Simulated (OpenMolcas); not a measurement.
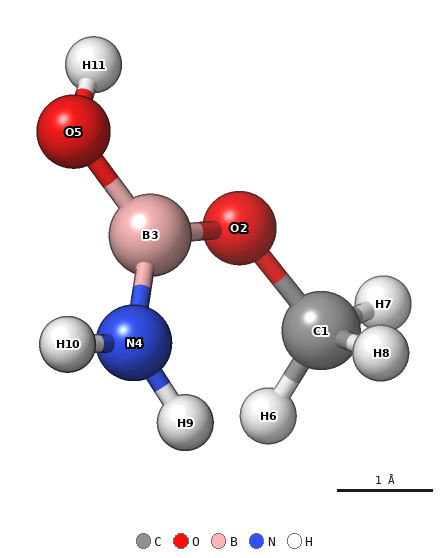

*The structure as given in the input (ball-and-stick view, seen at a tilt; atoms are numbered from 1 in the order of the input).*

Bond lengths as drawn: B–N 1.41 Å, B–O 1.37 to 1.38 Å, C–H 1.09 to 1.10 Å, C–O 1.40 Å, H–N 1.00 Å and H–O 0.96 Å.

## Run report: CH6BNO2 (charge +1), single-point calculation (part 1 of 3)

System: CH6BNO2, charge +1, multiplicity 2.
Method: HF/STO-3G, UHF (OpenMolcas 26.06).

The geometry is that of the parent species in another charge or spin state. The geometry comes from this level: PBE0-D4/def2-TZVP.

**The input**
```
&GATEWAY
 BasLib
 $CurrDir
 Coord
 11
 angstrom
 C        0.713500       0.851600       1.129700
 O       -0.446700       0.102500       0.878500
 B       -0.644000      -0.506700      -0.338400
 N        0.275800      -0.431900      -1.403700
 O       -1.801000      -1.223100      -0.514800
 H        0.801300       1.701800       0.443100
 H        0.654400       1.238600       2.147600
 H        1.616900       0.236000       1.047600
 H        1.144100       0.066300      -1.366900
 H        0.095200      -0.890900      -2.277500
 H       -2.344100      -1.201100       0.275400
 Basis
 STO-3G
 Group
 NoSym

&SEWARD

&SCF
 UHF
 Charge
 1
 Spin
 2
 Thresholds
 1e-10 1e-07 1e-07 1e-05
 PrOrbitals
 0
```

Hardware: 1 thread of Intel Xeon (Granite Rapids), 64 GiB of memory available, shared host.

Run as:
```bash
export MOLCAS_MEM=1860
pymolcas mol.input > mol.log
```

**Log**
```
--- Start Module: gateway ---

                                              &GATEWAY

                       available to each process: 1.9 GB of memory, 1 thread

 Basis Set     1 Label: C.STO-3G
 Basis set is read from library:.
 basistype.tbl is not found

 Basis Set     2 Label: O.STO-3G
 Basis set is read from library:.
 basistype.tbl is not found

 Basis Set     3 Label: B.STO-3G
 Basis set is read from library:.
 basistype.tbl is not found

 Basis Set     4 Label: N.STO-3G
 Basis set is read from library:.
 basistype.tbl is not found

 Basis Set     5 Label: O.STO-3G
 Basis set is read from library:.
 basistype.tbl is not found

 Basis Set     6 Label: H.STO-3G
 Basis set is read from library:.
 basistype.tbl is not found

++    Symmetry information:
      ---------------------

                    Character Table for C1

                             E
                    a        1  x, y, xy, Rz, z, xz, Ry, yz, Rx, I
--

++    Basis set information:
      ----------------------

      Basis set label: C.STO-3G.........

      Electronic valence basis set:
      ------------------
      Associated Effective Charge   6.000000 au
      Associated Actual Charge      6.000000 au
      Nuclear Model: Point charge

      Shell  nPrim  nBasis  Cartesian Spherical Contaminant
         s       6       2        X
         p       3       1        X

      Basis set label: O.STO-3G.........

      Electronic valence basis set:
      ------------------
      Associated Effective Charge   8.000000 au
      Associated Actual Charge      8.000000 au
      Nuclear Model: Point charge

      Shell  nPrim  nBasis  Cartesian Spherical Contaminant
         s       6       2        X
         p       3       1        X

      Basis set label: B.STO-3G.........

      Electronic valence basis set:
      ------------------
      Associated Effective Charge   5.000000 au
      Associated Actual Charge      5.000000 au
      Nuclear Model: Point charge

      Shell  nPrim  nBasis  Cartesian Spherical Contaminant
         s       6       2        X
         p       3       1        X

      Basis set label: N.STO-3G.........

      Electronic valence basis set:
      ------------------
      Associated Effective Charge   7.000000 au
      Associated Actual Charge      7.000000 au
      Nuclear Model: Point charge

      Shell  nPrim  nBasis  Cartesian Spherical Contaminant
         s       6       2        X
         p       3       1        X

      Basis set label: O.STO-3G.........

      Electronic valence basis set:
      ------------------
      Associated Effective Charge   8.000000 au
      Associated Actual Charge      8.000000 au
      Nuclear Model: Point charge

      Shell  nPrim  nBasis  Cartesian Spherical Contaminant
         s       6       2        X
         p       3       1        X

      Basis set label: H.STO-3G.........

      Electronic valence basis set:
      ------------------
      Associated Effective Charge   1.000000 au
      Associated Actual Charge      1.000000 au
      Nuclear Model: Point charge

      Shell  nPrim  nBasis  Cartesian Spherical Contaminant
         s       3       1        X
--

++    Molecular structure info:
      -------------------------

                    ************************************************
                    **** Cartesian Coordinates / bohr, angstrom ****
                    ************************************************

     Center  Label                x              y              z                     x              y              z
        1      C1               1.348320       1.609291       2.134824              0.713500       0.851600       1.129700
        2      O2              -0.844141       0.193697       1.660124             -0.446700       0.102500       0.878500
        3      B3              -1.216984      -0.957524      -0.639483             -0.644000      -0.506700      -0.338400
        4      N4               0.521186      -0.816173      -2.652609              0.275800      -0.431900      -1.403700
        5      O5              -3.403397      -2.311324      -0.972831             -1.801000      -1.223100      -0.514800
        6      H6               1.514238       3.215936       0.837338              0.801300       1.701800       0.443100
        7      H7               1.236637       2.340615       4.058376              0.654400       1.238600       2.147600
        8      H8               3.055498       0.445975       1.979677              1.616900       0.236000       1.047600
        9      H9               2.162036       0.125289      -2.583067              1.144100       0.066300      -1.366900
       10      H10              0.179902      -1.683557      -4.303851              0.095200      -0.890900      -2.277500
       11      H11             -4.429707      -2.269750       0.520431             -2.344100      -1.201100       0.275400

                    ***************************************
                    *    InterNuclear Distances / bohr    *
                    ***************************************

               1 C1            2 O2            3 B3            4 N4            5 O5            6 H6
    1 C1       0.000000
    2 O2       2.652570        0.000000
    3 B3       4.567943        2.598561        0.000000
    4 N4       5.430150        4.635043        2.663436        0.000000
    5 O5       6.899822        4.444927        2.593125        4.523216        0.000000
    6 H6       2.071788        3.920823        5.201763        5.424369        7.616459        0.000000
    7 H7       2.060913        3.832819        6.242424        7.450805        8.275475        3.349378
    8 H8       2.071674        3.920834        5.204221        5.428980        7.618223        3.369437
    9 H9       5.012273        5.200620        4.045710        1.893032        6.285219        4.655202
   10 H10      7.325611        6.335752        3.988233        1.896163        4.932526        7.226154
   11 H11      7.144145        4.497083        3.659088        6.057426        1.812421        8.094668

               7 H7            8 H8            9 H9           10 H10          11 H11
    7 H7       0.000000
    8 H8       3.349463        0.000000
    9 H9       7.062067        4.660445        0.000000
   10 H10      9.340101        7.230954        3.187770        0.000000
   11 H11      8.116648        8.095237        7.669353        6.698195        0.000000

                    *******************************************
                    *    InterNuclear Distances / angstrom    *
                    *******************************************

               1 C1            2 O2            3 B3            4 N4            5 O5            6 H6
    1 C1       0.000000
    2 O2       1.403680        0.000000
    3 B3       2.417251        1.375099        0.000000
    4 N4       2.873512        2.452759        1.409429        0.000000
    5 O5       3.651229        2.352154        1.372223        2.393583        0.000000
    6 H6       1.096343        2.074810        2.752654        2.870452        4.030456        0.000000
    7 H7       1.090588        2.028240        3.303348        3.942796        4.379193        1.772415
    8 H8       1.096283        2.074816        2.753955        2.872892        4.031390        1.783029
    9 H9       2.652381        2.752049        2.140898        1.001750        3.325995        2.463427
   10 H10      3.876547        3.352735        2.110482        1.003406        2.610181        3.823916
   11 H11      3.780519        2.379754        1.936306        3.205452        0.959092        4.283514

               7 H7            8 H8            9 H9           10 H10          11 H11
    7 H7       0.000000
    8 H8       1.772460        0.000000
    9 H9       3.737085        2.466201        0.000000
   10 H10      4.942569        3.826456        1.686895        0.000000
   11 H11      4.295145        4.283815        4.058447        3.544532        0.000000

                    **************************************
                    *    Valence Bond Angles / degree    *
                    **************************************
                          Atom centers                 Phi
                      2 O2       1 C1       6 H6       111.59
                      2 O2       1 C1       7 H7       108.16
                      2 O2       1 C1       8 H8       111.59
                      6 H6       1 C1       7 H7       108.28
                      6 H6       1 C1       8 H8       108.82
                      7 H7       1 C1       8 H8       108.29
                      1 C1       2 O2       3 B3       120.89
                      2 O2       3 B3       4 N4       123.49
                      2 O2       3 B3       5 O5       117.78
                      4 N4       3 B3       5 O5       118.74
                      3 B3       4 N4       9 H9       124.35
                      3 B3       4 N4      10 H10      121.10
                      9 H9       4 N4      10 H10      114.55
                      3 B3       5 O5      11 H11      111.07

           ***************************************************************
           *              Valence Dihedral Angles / degree               *
           ***************************************************************
                    Atom centers                       Phi1     Phi2     Theta
           3 B3       2 O2       1 C1       6 H6        120.89   111.59    60.90
           3 B3       2 O2       1 C1       7 H7        120.89   108.16   179.90
           3 B3       2 O2       1 C1       8 H8        120.89   111.59   -61.09
           1 C1       2 O2       3 B3       4 N4        120.89   123.49     0.01
           1 C1       2 O2       3 B3       5 O5        120.89   117.78  -179.99
           2 O2       3 B3       4 N4       9 H9        123.49   124.35     0.01
           2 O2       3 B3       4 N4      10 H10       123.49   121.10  -179.99
           5 O5       3 B3       4 N4       9 H9        118.74   124.35  -179.99
           5 O5       3 B3       4 N4      10 H10       118.74   121.10     0.01
           2 O2       3 B3       5 O5      11 H11       117.78   111.07     0.00
           4 N4       3 B3       5 O5      11 H11       118.74   111.07  -180.00
--

            Nuclear Potential Energy            176.31376791 au

--- Stop Module: gateway /rc=_RC_ALL_IS_WELL_ ---

--- Start Module: seward ---

                                              &SEWARD

                       available to each process: 1.9 GB of memory, 1 thread

               SEWARD will generate:
                  Multipole Moment integrals up to order  2
                  Kinetic Energy integrals
                  Nuclear Attraction integrals (point charge)
                  One-Electron Hamiltonian integrals
                  Velocity integrals
                  Orbital angular momentum around ( -0.7210  -0.4576  -0.0941 )
                  Velocity quadrupole around ( -0.7210  -0.4576  -0.0941 )
                  Two-Electron Repulsion integrals

                   Integrals are discarded if absolute value <: 1.00E-14
                   Integral cutoff threshold is set to       <: 1.00E-16

            Nuclear Potential Energy            176.31376791 au

      Basis set specifications :
      Symmetry species         a
      Basis functions           31

--- Stop Module: seward /rc=_RC_ALL_IS_WELL_ ---

--- Start Module: scf ---

                                                &SCF

                       available to each process: 1.9 GB of memory, 1 thread

++    Input section:
      --------------

      Header of the integral files:

      Cartesian coordinates in angstrom:
      -----------------------------------------------------
      No.  Label        X            Y            Z
      -----------------------------------------------------
       1   C1         0.71350000   0.85160000   1.12970000
       2   O2        -0.44670000   0.10250000   0.87850000
       3   B3        -0.64400000  -0.50670000  -0.33840000
       4   N4         0.27580000  -0.43190000  -1.40370000
       5   O5        -1.80100000  -1.22310000  -0.51480000
       6   H6         0.80130000   1.70180000   0.44310000
       7   H7         0.65440000   1.23860000   2.14760000
       8   H8         1.61690000   0.23600000   1.04760000
       9   H9         1.14410000   0.06630000  -1.36690000
      10   H10        0.09520000  -0.89090000  -2.27750000
      11   H11       -2.34410000  -1.20110000   0.27540000
      -----------------------------------------------------
      Nuclear repulsion energy =  176.31376791
--

++    Orbital specifications:
      -----------------------

      Symmetry species               1
                                     a
      Frozen orbitals                0
      Start temperature = 0.500
      End temperature   = 0.010
      Temperature Factor= 0.460
      Deleted orbitals               0
      Total number of orbitals      31
      Number of basis functions     31
--

      Molecular charge                           1.000

++    Optimization specifications:
      ----------------------------

      SCF Algorithm: Conventional USCF
      D(i)-D(i-1) density differences are used
      Number of density matrices in core                 5
      Maximum number of NDDO SCF iterations            400
      Maximum number of HF SCF iterations              400
      Threshold for SCF energy change             1.00E-10
      Threshold for density matrix                1.00E-07
      Threshold for Fock matrix                   1.00E-07
      Threshold for linear dependence             1.00E-09
      Threshold at which DIIS is turned on        1.50E-01
      Maximum depth in the DIIS procedure                5
      Maximum depth in the BFGS Hessian update          30
      Threshold at which QNR/C2DIIS is turned on  7.50E-02
      Threshold for Norm(delta) (QNR/C2DIIS)      1.00E-05
      All orbitals punched on: UHFORB
--

      Input vectors read from INPORB
      Orbital file label: *Guess orbitals

++ Convergence information
                               UHF SCF        iterations: Energy and convergence statistics

Iter     Tot. SCF        One-elec.       Two-elec.     Energy      Max Dij or  Max Fij      DNorm      TNorm      AccCon     Time
         Energy          Energy          Energy        Change      Delta Norm                                                in Sec.
   1  -256.551424440  -695.702663404   262.837471059   0.00E+00    1.14E-01*   1.92E-01*    1.07E+01   7.83E+01   None         0.
   2  -263.095352085  -709.086397984   269.677277994  -6.54E+00*   3.34E-01*   2.62E-01*    7.28E+00   7.91E+01   EDIIS        0.
   3  -264.708976236  -702.694455520   261.671711379  -1.61E+00*   3.80E-01*   4.11E-01*    3.96E+00   7.80E+01   EDIIS        0.
   4  -265.918833797  -707.515993136   265.283391434  -1.21E+00*   3.61E-01*   1.89E-01*    3.18E+00   7.85E+01   EDIIS        0.
   5  -266.255065772  -705.691842556   263.123008879  -3.36E-01*   4.08E-01*   1.82E-01*    2.31E+00   7.83E+01   EDIIS        0.
   6  -266.494164105  -706.118899101   263.310967091  -2.39E-01*   3.25E-01*   1.21E-01*    1.47E+00   7.82E+01   EDIIS        0.
   7  -266.550511172  -706.189738425   263.325459348  -5.63E-02*   2.60E-01*   1.21E-01*    9.63E-01   7.83E+01   EDIIS        0.
   8  -266.567989311  -706.218249990   263.336492774  -1.75E-02*   7.66E-02*   8.86E-02*    5.93E-01   7.83E+01   EDIIS        0.
   9  -266.574454792  -706.252504248   263.364281551  -6.47E-03*   1.11E-01*   3.62E-02*    3.15E-01   7.83E+01   EDIIS        0.

       Fermi aufbau procedure completed!
      nOcc(alpha)=   20
      nOcc(beta) =   19
```

Cost: the OpenMolcas run behind this (11 atoms in its input) took 1.9 s of wall time on one thread of Intel Xeon 6975P-C (Granite Rapids). The machine was shared with other jobs.
